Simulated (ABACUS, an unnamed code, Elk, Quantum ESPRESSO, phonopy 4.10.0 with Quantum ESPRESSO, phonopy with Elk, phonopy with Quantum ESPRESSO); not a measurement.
## SbP (Fm-3m): frozen phonons in the unit cell

Is this structure of SbP (Fm-3m) stable at the zone centre, and do the programs agree?

Method: DFT LDA, plane waves, GBRV ultrasoft pseudopotentials (first level), in Quantum ESPRESSO 7.5.

The structure was built from a prototype and need not be the compound's stable phase.

## Step 1: The starting structure

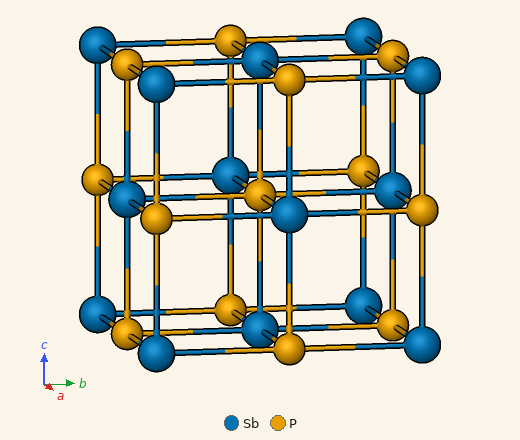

Start, viewed slightly off an axis; antimony blue, phosphorus orange. This picture shows the conventional cell, with its axes. Some periodic images of atoms are drawn too.

As a file:

```cif
data_structure
_symmetry_space_group_name_H-M 'P 1'
_symmetry_Int_Tables_number 1
_cell_length_a 3.8891
_cell_length_b 3.8891
_cell_length_c 3.8891
_cell_angle_alpha 60.000
_cell_angle_beta 60.000
_cell_angle_gamma 60.000
_cell_volume 41.59
loop_
_atom_site_label
_atom_site_type_symbol
_atom_site_fract_x
_atom_site_fract_y
_atom_site_fract_z
_atom_site_occupancy
Sb1 Sb 0.00000 0.00000 0.00000 1
P2 P 0.50000 0.50000 0.50000 1
```

## Step 2: A probe with smearing

A cheap run with smearing and empty bands tells whether the crystal has a gap, which sets the smearing width and the k meshes later on.

This step: DFT LDA, scalar-relativistic, plane waves, PAW; PAW set soft_1 (unnamed code).

Contents of input.yaml:

```yaml
crystal:
  lattice:
    - [0.0, 2.75, 2.75]
    - [2.75, 0.0, 2.75]
    - [2.75, 2.75, 0.0]
  atoms:
    - { symbol: Sb, position: [0.0, 0.0, 0.0] }
    - { symbol: P, position: [0.5, 0.5, 0.5] }
kpoints:
  mp_grid: { grid: [6, 6, 6] }
hamiltonian:
  xc: lda
  pseudopotentials: { kind: paw, paw: { folder: soft_1 }, xc_functional: pbe }
scf:
  occupations: { method: gaussian, width: 0.1 }
output:
  forces: true
  stress: true
  eigenvalues: true
```

Run with:

```console
> dft run input.yaml --threads 2 --pin off --max-ram 5120MiB --backend cpu --events-out ev --progress --plain --runs-dir out
```

Numbers of over 12 decimals in the logs are rounded to 6 here.

What it wrote:

```text
Engine: dft, x86_64-unknown-linux-gnu
Pseudopotentials: kind: paw
Pseudopotential: Sb, paw, valence charge 15, recommended cutoff 420 eV (normal), soft_1/Sb.paw
Pseudopotential: P, paw, valence charge 5, recommended cutoff 420 eV (normal), soft_1/P.paw
Functional definition: SPW92
  exchange = slater_x
  correlation = pw_c
Crystal: 2 atoms, lattice volume = 41.594 Å³
Basis set: ecut = 420 eV, 869 PW (Γ)
Bands: 14, of which v1, the nominal top of the filled ones, is band 10 counted from 1 (9 counted from 0)
Symmetry: 48 space group operations
Space group: Fm-3m (ITA 225), of the structure as read, at distance tolerance 3.5e-5 Å
k-points: 16 of 216
Non-local potential: Sb, projectors of the file, l = 0: 2, l = 1: 2, l = 2: 2, l = 3: 1
Non-local potential: P, projectors of the file, l = 0: 2, l = 1: 2, l = 2: 1
PAW form: soft (Blöchl's): semilocal exchange-correlation on the pseudo side does not see the compensation charge
[...]
E_ewald      = -1714.442017
  E_core_change = 0.676162  (= ΣΔE_core)
  E_smearing   = -0.004738  (= −TS)
  E_closure    = 0.000000  (closes the sum)
  Σ components = -7061.678187   (vs F -7061.678187, Δ=0.00e0)
--- Forces (eV/Å), atoms counted from 1 ---
  atom   1  Sb     0.00000000    -0.00000000     0.00000000
  atom   2  P      0.00000000    -0.00000000    -0.00000000
  max |Σ_I F_I| component: 2.27e-30 eV/Å
--- Stress (GPa, compression-positive) ---
        1.654764      -0.000000      -0.000000
        0.000000       1.654764       0.000000
        0.000000       0.000000       1.654764
  P = ⅓ Tr σ = 1.6548 GPa (16.548 kbar)
--- Band table (eV; the first three rows and the last of 16) ---
  k-point 0: bands = [... 6 lower, 7.7054, 9.1828, 9.1828, 9.1828, 15.4995, 15.4995, 15.4995, 16.2334]
  k-point 1: bands = [... 6 lower, 5.5525, 9.2271, 9.2271, 10.5065, 13.8443, 13.8443, 14.2966, 16.5452]
  k-point 2: bands = [... 6 lower, 2.7322, 9.4908, 9.4908, 11.1686, 11.9004, 11.9004, 12.9695, 18.1867]
  k-point 15: bands = [... 6 lower, 2.2657, 4.6155, 5.8650, 9.4076, 13.9638, 14.7618, 17.9458, 18.2002]
[key lines of the parts left out:]
SCF converged after 6 iterations
Free energy (F): -7061.678187 eV
Fermi energy:    11.597394 eV
```

Wall time 0.38 s (2 threads of AMD EPYC 7R13 (Zen 3), shared host); peak memory 0.29 GiB.

Worked out from the results:

| Item | Value |
| --- | --- |
| pressure | 1.655 GPa |
| volume per atom | 20.80 Å³ |
| gap on the k-mesh | 0 eV |

No gap opens on this mesh, so smearing is kept; the start stands at 1.7 GPa.

## Step 3: Relaxing the cell, ABACUS LDA

A level has its own equilibrium cell, which is sought here; levels that aren't relaxed below take the first one's cell. Plane waves with PseudoDojo NC potentials: the basis doesn't move with the atoms and converges with the cutoff.

This step: DFT LDA, scalar-relativistic, plane waves, PseudoDojo norm-conserving pseudopotentials (ABACUS 3.10.1).

Contents of relax.py:

```python
import os
import numpy as np
from ase.io import read, write
import re
import subprocess
from ase.calculators.calculator import Calculator, all_changes
from ase.data import atomic_masses, atomic_numbers
from ase.units import Bohr, GPa
from ase.constraints import FixSymmetry
from ase.optimize import BFGS
from ase.filters import FrechetCellFilter

INPUT = """INPUT_PARAMETERS
calculation scf
basis_type pw
dft_functional lda
ecutwfc 88.0
pseudo_dir ../pseudo
smearing_method fd
smearing_sigma 0.00735
scf_thr 1e-10
scf_nmax 200
mixing_type broyden
mixing_beta 0.5
symmetry 1
cal_force 1
cal_stress 1
"""
KPT = "K_POINTS\n0\nGamma\n14 14 14 0 0 0\n"


class Abacus(Calculator):
    implemented_properties = ['energy', 'free_energy', 'forces', 'stress']

    def calculate(self, atoms=None, properties=None, system_changes=all_changes):
        super().calculate(atoms, properties, system_changes)
        a, d = self.atoms, self.directory
        elements = list(dict.fromkeys(a.symbols))
        stru = 'ATOMIC_SPECIES\n' + ''.join(f'{e} {atomic_masses[atomic_numbers[e]]:.4f} {e}.upf\n' for e in elements)
        stru += f'\nLATTICE_CONSTANT\n{1 / Bohr:.10f}\n\nLATTICE_VECTORS\n' + ''.join('%.10f %.10f %.10f\n' % tuple(v) for v in a.cell)
        stru += '\nATOMIC_POSITIONS\nDirect\n'
        for e in elements:
            x = a.get_scaled_positions(wrap=False)[a.symbols == e]
            stru += f'\n{e}\n0.0\n{len(x)}\n' + ''.join('%.10f %.10f %.10f 1 1 1\n' % tuple(v) for v in x)
        os.makedirs(d, exist_ok=True)
        for name, text in (('INPUT', INPUT), ('KPT', KPT), ('STRU', stru)):
            open(f'{d}/{name}', 'w').write(text)
        subprocess.run('abacus > abacus.out', shell=True, cwd=d, check=True)
        log = open(f'{d}/OUT.ABACUS/running_scf.log').read()
        if 'convergence has not been achieved' in log:
            raise RuntimeError('SCF not converged')
        rows = lambda head, n, k: np.array([l.split()[-3:] for l in log.split(head)[-1].split('\n') if len(l.split()) == k and re.search(r'\d\.\d', l)][:n], float)
        self.results['energy'] = self.results['free_energy'] = float(re.findall(r'!FINAL_ETOT_IS\s+(\S+)', log)[-1])
        self.results['forces'] = rows('TOTAL-FORCE (eV/Angstrom)', len(a), 4)
        if 'TOTAL-STRESS' in log:
            self.results['stress'] = -rows('TOTAL-STRESS (KBAR)', 3, 3).flat[[0, 4, 8, 5, 2, 1]] * 0.1 * GPa


def calculator(label):
    return Abacus(directory=label)

atoms = read('POSCAR')
atoms.set_constraint(FixSymmetry(atoms, symprec=1e-3))
atoms.calc = calculator('relax')
opt = BFGS(FrechetCellFilter(atoms), trajectory='relax.traj')
if not opt.run(fmax=0.002, steps=80):
    raise RuntimeError('relaxation not converged')
print('cell', atoms.cell.cellpar().round(4), 'volume per atom', round(atoms.get_volume() / len(atoms), 4))
```

Contents of POSCAR:

```
Sb P 
 1.0000000000000000
     0.0000000000000000    2.7500000000000000    2.7500000000000000
     2.7500000000000000    0.0000000000000000    2.7500000000000000
     2.7500000000000000    2.7500000000000000    0.0000000000000000
 Sb  P  
   1   1
Direct
  0.0000000000000000  0.0000000000000000 -0.0000000000000000
  0.5000000000000000  0.5000000000000000  0.5000000000000000
```

Run with:

```console
> OMP_NUM_THREADS=2 python relax.py
```

What it wrote:

```text
Info: Local MPI proc number: 1,OpenMP thread number: 2,Total thread number: 2,Local thread limit: 48
```

The run was cut off at its time limit.

The time allotted to this level ran out, so this level gives no phonons.

## Step 4: The level's own cell, Quantum ESPRESSO LDA

A level has its own equilibrium cell, which is sought here; levels that aren't relaxed below take the first one's cell. Plane waves with GBRV ultrasoft potentials: the basis doesn't move with the atoms and converges with the cutoff.

This step: DFT LDA, plane waves, GBRV ultrasoft pseudopotentials (Quantum ESPRESSO 7.5).

Contents of relax.py:

```python
import os
import numpy as np
from ase.io import read, write
from ase.calculators.espresso import Espresso, EspressoProfile
from ase.constraints import FixSymmetry
from ase.optimize import BFGS
from ase.filters import FrechetCellFilter

def calculator(label):
    return Espresso(profile=EspressoProfile(command='mpirun -n 2 pw.x -nk 2', pseudo_dir=os.path.abspath('pseudo')), directory=label,
                    pseudopotentials={'Sb': 'Sb.upf', 'P': 'P.upf'}, kpts=(14, 14, 14),
                    input_data=dict(ecutwfc=54.0, ecutrho=324.0, occupations='smearing', smearing='fd', degauss=0.00735, conv_thr=1e-10,
                                    mixing_beta=0.7, electron_maxstep=200, tprnfor=True, tstress=True))

atoms = read('POSCAR')
atoms.set_constraint(FixSymmetry(atoms, symprec=1e-3))
atoms.calc = calculator('relax')
opt = BFGS(FrechetCellFilter(atoms), trajectory='relax.traj')
if not opt.run(fmax=0.002, steps=80):
    raise RuntimeError('relaxation not converged')
print('cell', atoms.cell.cellpar().round(4), 'volume per atom', round(atoms.get_volume() / len(atoms), 4))
```

POSCAR is that of step 3.

Run with:

```console
> python relax.py
```

What it wrote:

```text
[clock times left out]
Step          Energy          fmax
BFGS:    0    -2722.754569        0.191807
BFGS:    1    -2722.755996        0.143973
BFGS:    2    -2722.757882        0.002465
BFGS:    3    -2722.757884        0.000116
cell [ 3.9108  3.9108  3.9108 60.     60.     60.    ] volume per atom 21.147
```

Relaxation path:

```
step  energy less that of the first step (eV)  volume (Å³)
   1                                   0.0000        41.59
   2                                  -0.0014        41.77
   3                                  -0.0033        42.28
   4                                  -0.0033        42.29
```

```
conventional cell, symmetrised  before  after  change
                         a (Å)   5.500  5.531  +0.6 %
                         b (Å)   5.500  5.531  +0.6 %
                         c (Å)   5.500  5.531  +0.6 %
              volume (Å³/atom)   20.80  21.15  +1.7 %
```

Final coordinates:

```cif
data_structure
_symmetry_space_group_name_H-M 'P 1'
_symmetry_Int_Tables_number 1
_cell_length_a 3.9108
_cell_length_b 3.9108
_cell_length_c 3.9108
_cell_angle_alpha 60.000
_cell_angle_beta 60.000
_cell_angle_gamma 60.000
_cell_volume 42.29
loop_
_atom_site_label
_atom_site_type_symbol
_atom_site_fract_x
_atom_site_fract_y
_atom_site_fract_z
_atom_site_occupancy
Sb1 Sb 0.00000 0.00000 0.00000 1
P2 P 0.50000 0.50000 0.50000 1
```

Worked out from the results:

```yaml
volume_per_atom: 21.15 Å³
```

The cutoff is raised for this step, since the stress converges more slowly than the forces and a low one would shrink the cell.

## Step 5: Displaced cells, Quantum ESPRESSO LDA (own cell)

At the zone centre all cells move alike, so single atoms of the unit cell are moved, by 0.01 Å along the few directions that symmetry leaves unlike.

Contents of forces.py:

```python
import os
import numpy as np
from ase.io import read, write
from ase.calculators.espresso import Espresso, EspressoProfile
from glob import glob

def calculator(label):
    return Espresso(profile=EspressoProfile(command='mpirun -n 2 pw.x -nk 2', pseudo_dir=os.path.abspath('pseudo')), directory=label,
                    pseudopotentials={'Sb': 'Sb.upf', 'P': 'P.upf'}, kpts=(14, 14, 14),
                    input_data=dict(ecutwfc=40.0, ecutrho=240.0, occupations='smearing', smearing='fd', degauss=0.00735, conv_thr=1e-10,
                                    mixing_beta=0.7, electron_maxstep=200, tprnfor=True, tstress=False))

forces = []
for name in sorted(glob('POSCAR-*')):
    atoms = read(name, format='vasp')
    atoms.calc = calculator(name.replace('POSCAR', 'disp'))
    forces.append(atoms.get_forces())
    print(name, 'energy', round(atoms.get_potential_energy(), 6), 'eV  largest force', round(float(abs(forces[-1]).max()), 5), 'eV/A', flush=True)
np.save('forces.npy', np.array(forces))
```

Contents of POSCAR:

```
Sb P 
 1.0000000000000000
     0.0000000000000000    2.7653479999999995    2.7653479999999990
     2.7653479999999999    0.0000000000000000    2.7653479999999995
     2.7653479999999999    2.7653479999999995    0.0000000000000000
 Sb  P  
   1   1
Direct
  0.0000000000000000  0.0000000000000000 -0.0000000000000000
  0.5000000000000000  0.5000000000000000  0.5000000000000000
```

Contents of displace.py:

```python
import phonopy
from phonopy.interface.calculator import read_crystal_structure, write_supercells_with_displacements

cell, info = read_crystal_structure('POSCAR', interface_mode='vasp')
ph = phonopy.Phonopy(cell, supercell_matrix=[1, 1, 1], primitive_matrix='P')
ph.generate_displacements(distance=0.01)
write_supercells_with_displacements('vasp', ph.supercell, ph.supercells_with_displacements)
ph.save('phonopy_disp.yaml')
print(len(ph.supercells_with_displacements), 'displaced supercells of', len(ph.supercell), 'atoms')
```

Run with:

```console
> python displace.py
> python forces.py
```

What it wrote:

```text
POSCAR-001 energy -2722.745906 eV  largest force 0.01669 eV/A
POSCAR-002 energy -2722.745867 eV  largest force 0.01667 eV/A
```

The largest force component is 0.017 eV/Å. The forces are taken at 40 Ry, well under the cutoff of the relaxation, so they carry a larger basis error.

## Step 6: Force constants by phonopy, Quantum ESPRESSO LDA (own cell)

Forces over shifts give the constants, symmetry fills in the rest, and the drift of the forces is removed so that the acoustic modes vanish at Γ.

Contents of phonons.py:

```python
import numpy as np
import phonopy

ph = phonopy.load('phonopy_disp.yaml', produce_fc=False, is_nac=False)
f = np.load('forces.npy')
ph.forces = f - f.mean(axis=1, keepdims=True)
ph.produce_force_constants()
ph.symmetrize_force_constants()
ph.run_qpoints([[0, 0, 0]])
print('THz', np.round(ph.qpoints.frequencies[0], 3))
ph.set_irreps([0, 0, 0], degeneracy_tolerance=0.05)
ph.show_irreps()
```

Run with:

```console
> python phonons.py
```

What it wrote:

```text
THz [-4.832 -4.832 -4.832 -0.    -0.     0.   ]

-------------------------------
  Irreducible representations
-------------------------------
q-point: [0. 0. 0.]
Point group: m-3m
Point group at q-point: m-3m

Original rotation matrices:

     1         2         3         4         5         6
 --------  --------  --------  --------  --------  --------
  1  0  0  -1  0  0   1  1  1  -1 -1 -1   0  1  0   0 -1  0
  0  1  0   0 -1  0   0  0 -1   0  0  1   1  0  0  -1  0  0
  0  0  1   0  0 -1  -1  0  0   1  0  0  -1 -1 -1   1  1  1

     7         8         9        10        11        12
 --------  --------  --------  --------  --------  --------
  0  0 -1   0  0  1  -1 -1 -1   1  1  1   0 -1  0   0  1  0
  1  1  1  -1 -1 -1   0  0  1   0  0 -1  -1  0  0   1  0  0
  0 -1  0   0  1  0   0  1  0   0 -1  0   0  0 -1   0  0  1

    13        14        15        16        17        18
 --------  --------  --------  --------  --------  --------
  0  0  1   0  0 -1  -1  0  0   1  0  0   0  0  1   0  0 -1
 -1 -1 -1   1  1  1   0 -1  0   0  1  0   1  0  0  -1  0  0
  1  0  0  -1  0  0   1  1  1  -1 -1 -1   0  1  0   0 -1  0

    19        20        21        22        23        24
 --------  --------  --------  --------  --------  --------
 -1  0  0   1  0  0  -1 -1 -1   1  1  1   0 -1  0   0  1  0
  1  1  1  -1 -1 -1   0  1  0   0 -1  0   0  0 -1   0  0  1
  0  0 -1   0  0  1   1  0  0  -1  0  0   1  1  1  -1 -1 -1

    25        26        27        28        29        30
 --------  --------  --------  --------  --------  --------
  0  1  0   0 -1  0   0  0 -1   0  0  1   1  0  0  -1  0  0
 -1 -1 -1   1  1  1   0 -1  0   0  1  0   0  0  1   0  0 -1
  0  0  1   0  0 -1  -1  0  0   1  0  0  -1 -1 -1   1  1  1

    31        32        33        34        35        36
 --------  --------  --------  --------  --------  --------
  1  1  1  -1 -1 -1   0  1  0   0 -1  0   0  0 -1   0  0  1
[...]
37        38        39        40        41        42
 --------  --------  --------  --------  --------  --------
[...]
43        44        45        46        47        48
 --------  --------  --------  --------  --------  --------
[...]
Transformation matrix:

 0.000  0.500  0.500
 0.500  0.000  0.500
 0.500  0.500  0.000

Rotation matrices after transformation matrix:

     E         i        C4        S4       C4^2       sgh
 --------  --------  --------  --------  --------  --------
[...]
C4        S4       C4^2       sgh       C2        sgd
 --------  --------  --------  --------  --------  --------
[...]
C4^2       sgh       C2        sgd       C3        S6
 --------  --------  --------  --------  --------  --------
[...]
C2        sgd       C3        S6        C4        S4
 --------  --------  --------  --------  --------  --------
[...]
C3        S6        C2        sgd       C3        S6
 --------  --------  --------  --------  --------  --------
[...]
C4        S4        C3        S6        C4        S4
 --------  --------  --------  --------  --------  --------
[...]
0  1  0   0 -1  0   0  0  1   0  0 -1   0  0  1   0  0 -1
  1  0  0  -1  0  0   1  0  0  -1  0  0   0 -1  0   0  1  0

    C3        S6        C2        sgd       C3        S6
 --------  --------  --------  --------  --------  --------
  0 -1  0   0  1  0  -1  0  0   1  0  0   0 -1  0   0  1  0
  0  0  1   0  0 -1   0  0  1   0  0 -1   0  0 -1   0  0  1
 -1  0  0   1  0  0   0  1  0   0 -1  0   1  0  0  -1  0  0

    C2        sgd       C3        S6        C4        S4
 --------  --------  --------  --------  --------  --------
 -1  0  0   1  0  0   0  1  0   0 -1  0   1  0  0  -1  0  0
  0  0 -1   0  0  1   0  0 -1   0  0  1   0  0 -1   0  0  1
  0 -1  0   0  1  0  -1  0  0   1  0  0   0  1  0   0 -1  0

Character table:

  1 (  -4.832): T1u
    ( 3,   0.0) ( 3, 180.0) ( 1,   0.0) ( 1, 180.0) ( 1, 180.0) ( 1,   0.0)
    ( 1,   0.0) ( 1, 180.0) ( 1, 180.0) ( 1,   0.0) ( 1, 180.0) ( 1,   0.0)
    ( 1, 180.0) ( 1,   0.0) ( 1, 180.0) ( 1,   0.0) ( 0,   0.0) ( 0,   0.0)
    ( 1, 180.0) ( 1,   0.0) ( 0,   0.0) ( 0,   0.0) ( 1,   0.0) ( 1, 180.0)
    ( 0,   0.0) ( 0,   0.0) ( 1, 180.0) ( 1,   0.0) ( 0,   0.0) ( 0,   0.0)
    ( 1,   0.0) ( 1, 180.0) ( 0,   0.0) ( 0,   0.0) ( 1,   0.0) ( 1, 180.0)
    ( 0,   0.0) ( 0,   0.0) ( 1, 180.0) ( 1,   0.0) ( 0,   0.0) ( 0,   0.0)
    ( 1, 180.0) ( 1,   0.0) ( 0,   0.0) ( 0,   0.0) ( 1,   0.0) ( 1, 180.0)

  4 (  -0.000): T1u
    ( 3,   0.0) ( 3, 180.0) ( 1,   0.0) ( 1, 180.0) ( 1, 180.0) ( 1,   0.0)
    ( 1,   0.0) ( 1, 180.0) ( 1, 180.0) ( 1,   0.0) ( 1, 180.0) ( 1,   0.0)
    ( 1, 180.0) ( 1,   0.0) ( 1, 180.0) ( 1,   0.0) ( 0,   0.0) ( 0,   0.0)
    ( 1, 180.0) ( 1,   0.0) ( 0,   0.0) ( 0,   0.0) ( 1,   0.0) ( 1, 180.0)
    ( 0,   0.0) ( 0,   0.0) ( 1, 180.0) ( 1,   0.0) ( 0,   0.0) ( 0,   0.0)
    ( 1,   0.0) ( 1, 180.0) ( 0,   0.0) ( 0,   0.0) ( 1,   0.0) ( 1, 180.0)
    ( 0,   0.0) ( 0,   0.0) ( 1, 180.0) ( 1,   0.0) ( 0,   0.0) ( 0,   0.0)
    ( 1, 180.0) ( 1,   0.0) ( 0,   0.0) ( 0,   0.0) ( 1,   0.0) ( 1, 180.0)
```

Numbers from this step:

```yaml
highest_optical_zone_centre_mode_no_lo_to_term: -161.2 cm⁻¹
lowest_optical_zone_centre_mode: -161.2 cm⁻¹
```

No LO-TO term; unit eigenvectors of the mass-weighted matrix. The modes at Γ (shares of kinetic energy by element, %) (negative means imaginary):

```
mode  frequency (cm⁻¹)  symmetry  Sb %  P %
   1            -161.2       T1u    20   80
   2            -161.2       T1u    20   80
   3            -161.2       T1u    20   80
   4               0.0       T1u    80   20
   5               0.0       T1u    80   20
   6               0.0       T1u    80   20
```

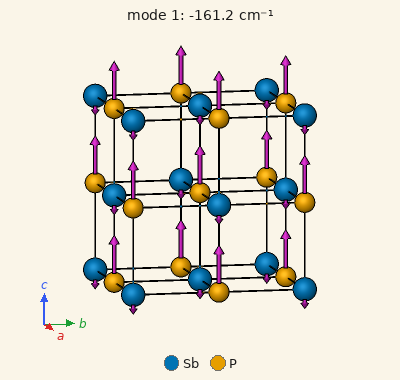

Displacement patterns of mode 1 at Γ; arrows are exaggerated. Some periodic images of atoms are drawn too.

The lowest optical mode at Γ is imaginary, 161i cm⁻¹.

(Continued in part 2 of 2.)

[Host names and launcher messages were left out of these logs when they were recorded.]

[Logs are printed without paths, hosts, clocks, repeated set-up lines and the standing remarks that a program may print on its own settings, such as how far it seeks lower states.]

[Hosts, paths, dates, database ids (printed as entryN), source tags and the programs' standing remarks are cut or masked in the printed files.]
